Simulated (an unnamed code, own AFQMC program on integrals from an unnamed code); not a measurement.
# CH₂N+ (triplet): quantum Monte Carlo beside coupled cluster, cc-pVDZ, part 2 of 2

unnamed code, Gaussian basis, and an in-house AFQMC program on its integrals; all values are calculated; cc-pVDZ, frozen cores. The steps go on from the part before.

### 10 Phaseless AFQMC, CISD trial on UHF

It reads the integrals that the CCSD(T) run on this determinant wrote.

On the command line:

```
$ afqmc ham --method phaseless --trial cisd --walkers 60 --populations 1 --least-time 40 --time-step 0.005 --steps-per-block 50 --equilibration-blocks 28 --max-blocks 300 --target-error 0.00038 --factor-cut 1e-05 --start spin_pure --seed 55 --release-times 0.24,0.51,0.99,1.62,2.4 --release-step 0.03 --release-every 4 --taylor-order 6
```

The log of the run:

```text
orbitals 36  electrons 6 4  factors 284 of 355
reference energy -93.01035475 Eh
CCSD correlation -0.24414131 Eh in 15 cycles, weight of the determinant in the CISD state 0.8902
energy of the start -93.254222 Eh
 block  time / (1/Eh)  mean weight  energy / Eh
     1     0.250  0.9996  -93.252128
     2     0.500  0.9979  -93.254992
     3     0.750  1.0001  -93.254237
     4     1.000  1.0019  -93.259666
     5     1.250  0.9974  -93.255645
     6     1.500  1.0013  -93.260526
     7     1.750  1.0002  -93.264527
     8     2.000  1.0012  -93.260490
     9     2.250  0.9996  -93.262484
    10     2.500  0.9992  -93.264776
    17     4.250  0.9987  -93.260193
    25     6.250  0.9994  -93.259044
    33     8.250  0.9989  -93.262512
    41    10.250  0.9975  -93.266689
    49    12.250  1.0024  -93.262591
    57    14.250  0.9991  -93.262881
    65    16.250  1.0054  -93.267319
    73    18.250  0.9987  -93.272602
    81    20.250  1.0021  -93.274906
    89    22.250  0.9984  -93.263176
    97    24.250  0.9988  -93.264702
   105    26.250  0.9991  -93.259767
   113    28.250  1.0009  -93.256740
   121    30.250  1.0014  -93.263010
   129    32.250  1.0011  -93.270887
   137    34.250  1.0020  -93.265415
   145    36.250  1.0005  -93.262079
   153    38.250  0.9999  -93.265097
   161    40.250  0.9995  -93.267140
   169    42.250  1.0008  -93.259477
   177    44.250  0.9973  -93.259329
   185    46.250  1.0004  -93.258671
   193    48.250  0.9988  -93.259951
   201    50.250  1.0031  -93.259300
   209    52.250  0.9968  -93.272863
   217    54.250  0.9994  -93.258245
   225    56.250  0.9990  -93.257968
   233    58.250  0.9992  -93.258221
   241    60.250  0.9992  -93.259950
   249    62.250  0.9996  -93.262229
   257    64.250  1.0003  -93.256588
   265    66.250  0.9988  -93.260102
   273    68.250  0.9995  -93.254080
   281    70.250  0.9997  -93.267121
   289    72.250  1.0028  -93.277868
   297    74.250  0.9970  -93.266160
   305    76.250  0.9978  -93.263603
   313    78.250  0.9989  -93.262568
   321    80.250  1.0001  -93.269208
blocks merged  error / Eh  count
     1  0.000279  300
     2  0.000343  150
     4  0.000401  75
     8  0.000438  37
    16  0.000504  18
    32  0.000529  9
released: time / (1/Eh)  energy / Eh  error  mean overlap
  0.24  -93.263624  0.000447  0.9961
  0.51  -93.263318  0.000491  1.0017
  0.99  -93.263809  0.000564  1.0007
  1.62  -93.263853  0.000474  0.9844
  2.40  -93.264597  0.000625  0.9791
energy -93.263011 +/- 0.000504 Eh
```

Hardware: 1 thread of Intel Xeon 6975P-C (Granite Rapids), shared host.

Energy -2537.8158 ± 0.0137 eV. Caveats: constraint bias not in the error.

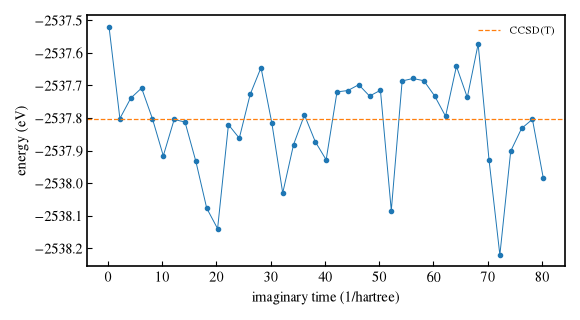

Block energies along the walk.

### 11 Phaseless AFQMC, single-determinant trial on UHF

It reads the integrals that the CCSD(T) run on this determinant wrote.

On the command line:

```
$ afqmc ham --method phaseless --trial hf --walkers 120 --populations 1 --least-time 40 --time-step 0.005 --steps-per-block 20 --equilibration-blocks 112 --max-blocks 600 --target-error 0.00114 --factor-cut 1e-05 --start spin_pure --seed 9333 --taylor-order 6
```

The log of the run:

```text
orbitals 36  electrons 6 4  factors 284 of 355
reference energy -93.01035475 Eh
CCSD correlation -0.24414131 Eh in 15 cycles, weight of the determinant in the CISD state 0.8902
energy of the start -93.010579 Eh
 block  time / (1/Eh)  mean weight  energy / Eh
     1     0.100  0.9998  -93.082159
     2     0.200  1.0014  -93.133503
     3     0.300  1.0006  -93.157810
     4     0.400  1.0000  -93.163358
     5     0.500  0.9995  -93.182113
     6     0.600  1.0006  -93.185621
     7     0.700  1.0008  -93.188894
     8     0.800  1.0001  -93.190772
     9     0.900  1.0009  -93.222895
    10     1.000  1.0005  -93.236971
    18     1.800  1.0051  -93.272504
    35     3.500  0.9987  -93.252530
    52     5.200  1.0003  -93.256489
    69     6.900  0.9986  -93.259227
    86     8.600  1.0004  -93.272105
   103    10.300  1.0017  -93.248982
   120    12.000  0.9995  -93.256103
   137    13.700  1.0002  -93.234769
   154    15.400  1.0008  -93.236990
   171    17.100  0.9998  -93.252417
   188    18.800  1.0017  -93.301243
   205    20.500  0.9986  -93.284337
   222    22.200  1.0010  -93.260718
   239    23.900  0.9994  -93.287706
   256    25.600  0.9978  -93.255951
   273    27.300  0.9992  -93.281971
   290    29.000  0.9987  -93.294270
   307    30.700  1.0018  -93.246113
   324    32.400  0.9990  -93.251536
   341    34.100  0.9985  -93.268370
   358    35.800  1.0019  -93.254324
   375    37.500  0.9963  -93.243176
   392    39.200  0.9963  -93.259261
   409    40.900  0.9991  -93.248582
   426    42.600  0.9998  -93.283981
   443    44.300  0.9991  -93.261782
   460    46.000  1.0015  -93.217045
   477    47.700  0.9986  -93.234753
   494    49.400  1.0000  -93.231897
   511    51.100  0.9991  -93.220468
   528    52.800  1.0011  -93.268858
   545    54.500  1.0000  -93.236319
   562    56.200  0.9972  -93.297284
   579    57.900  0.9992  -93.232388
   596    59.600  1.0013  -93.263851
   613    61.300  0.9994  -93.212586
   630    63.000  1.0002  -93.282111
   647    64.700  0.9989  -93.267647
   664    66.400  0.9997  -93.261067
   681    68.100  1.0007  -93.280622
   698    69.800  0.9995  -93.279414
blocks merged  error / Eh  count
     1  0.000859  600
     2  0.001123  300
     4  0.001463  150
     8  0.001792  75
    16  0.002231  37
    32  0.002380  18
    64  0.002468  9
energy -93.259164 +/- 0.002380 Eh
```

Hardware: 1 thread of Intel Xeon 6975P-C (Granite Rapids), shared host.

Energy -2537.7111 ± 0.0648 eV. Caveats: constraint bias not in the error; error above the target.

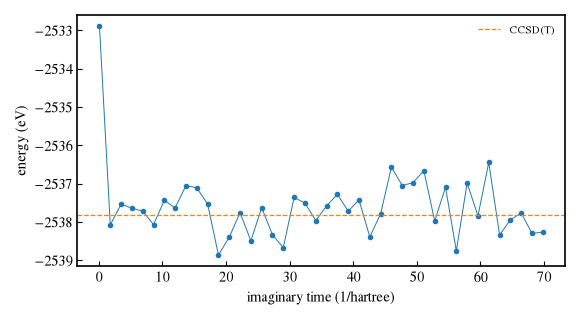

Block energies along the walk.

### 12 Free-projection AFQMC, CISD trial on UHF

It reads the integrals that the CCSD(T) run on this determinant wrote.

On the command line:

```
$ afqmc ham --method free --trial cisd --walkers 60 --time-step 0.03 --max-blocks 80 --target-error 0.00038 --factor-cut 1e-05 --seed 7601 --times 0,0.21,0.42,0.81,1.2,1.8,2.4,3 --taylor-order 8
```

The log of the run:

```text
orbitals 36  electrons 6 4  factors 284 of 355
reference energy -93.01035475 Eh
CCSD correlation -0.24414131 Eh in 15 cycles, weight of the determinant in the CISD state 0.8902
repeat  energy at the last time / Eh  error
    10  -93.267996  0.001765
    20  -93.264865  0.001230
    30  -93.265851  0.000998
    40  -93.266267  0.000895
    50  -93.266150  0.000759
    60  -93.265752  0.000662
    70  -93.265937  0.000592
    80  -93.265660  0.000541
time / (1/Eh)  energy / Eh  error  mean overlap
  0.00  -93.254523  0.000188  1.1237
  0.21  -93.259555  0.000222  1.1197
  0.42  -93.261447  0.000220  1.1269
  0.81  -93.263031  0.000271  1.1282
  1.20  -93.263928  0.000295  1.1076
  1.80  -93.264239  0.000362  1.0928
  2.40  -93.264827  0.000448  1.0908
  3.00  -93.265660  0.000541  1.0822
energy -93.265660 +/- 0.000541 Eh
```

Energy -2537.8879 ± 0.0147 eV. The run doesn't count as converged. Caveats: remainder of the start not in the error; start not forgotten.

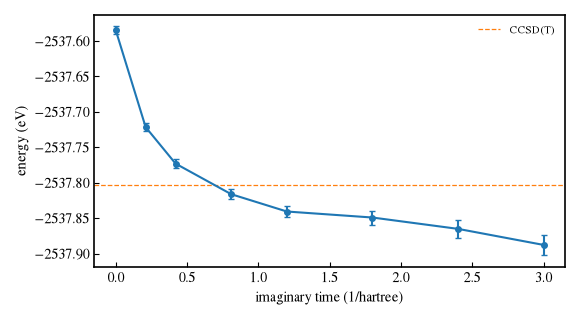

Energy against projection time, with error bars.

### 13 AFQMC on the ladder

On the UHF determinant, counted from CCSDT(Q) (a yardstick, not exact):

```tsv
level	energy (eV)	from CCSDT(Q) (kcal/mol)	statistical error (kcal/mol)
HF	-2530.9407	+160.41	
MP2	-2536.7299	+26.91	
CCSD	-2537.5841	+7.21	
CCSD(T)	-2537.8037	+2.15	
CCSDT(Q)	-2537.8969	0.00	
Phaseless AFQMC, CISD trial, step 0.005, 60 walkers	-2537.8158	+1.87	0.32
Phaseless AFQMC, single-determinant trial, step 0.005, 120 walkers	-2537.7111	+4.28	1.49
```

The functionals' totals stand on their own zeros and serve differences with other points: PBE -2541.160 eV; r2SCAN -2543.071 eV; PBE0 -2541.453 eV; B3LYP -2544.437 eV; wB97M-V -2543.333 eV; B2PLYP -2541.873 eV.

### 14 Outcome

The summary covers parts 1 to 2.

| quantity | value |
| --- | --- |
| CCSD(T) on UHF from CCSDT(Q) | +2.15 kcal/mol |
| Phaseless AFQMC, CISD trial on UHF from CCSDT(Q) | +1.87 ± 0.32 kcal/mol |
| Phaseless AFQMC, single-determinant trial on UHF from CCSDT(Q) | +4.28 ± 1.49 kcal/mol |

**Reading.** On UHF the phaseless walk with the CISD trial lies +1.87 kcal/mol from CCSDT(Q), 6 times its error bar. Error bars are statistical and leave out the constraint, the time step and what remains of the start.
